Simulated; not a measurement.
# States layer by layer in K/Ta(100)

The density of states of K/Ta(100), projected onto the atoms of each layer (PBEsol, 5 × 5 k-points in the plane). Symbols along the top name the layers, the dashed line is the Fermi level. The brightest or darkest 1 % of values share one colour.

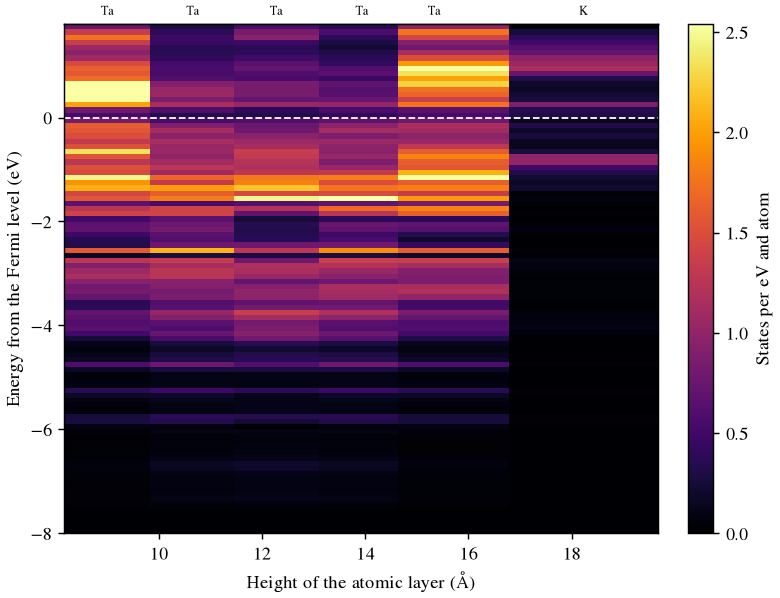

The filled K states in this window gather around −1.0 eV: 73 % of them lie within 0.75 eV of it. Within 1 eV of the Fermi level the Ta layer at 9.0 Å has the most states, 1.75 per eV and atom, and the K layer at 18.2 Å (one atom a cell, where full layers have four) the fewest, 0.43. There is one K atom to 43.8 Å² of surface. K sits on the upper face alone, in hollows; whether it would rather sit elsewhere isn't told here. The lower face is bare. Only some of the empty bands were computed, so the map stops below the last of them and may lack states near its top. Spin–orbit coupling is left out.

Measured cost: 4.4 min on 4 threads of Arm Neoverse V1, shared host (relaxation of atoms and DOS, PBEsol, KTa20, 21 atoms, k-mesh 5×5×1, cutoff 420 eV).
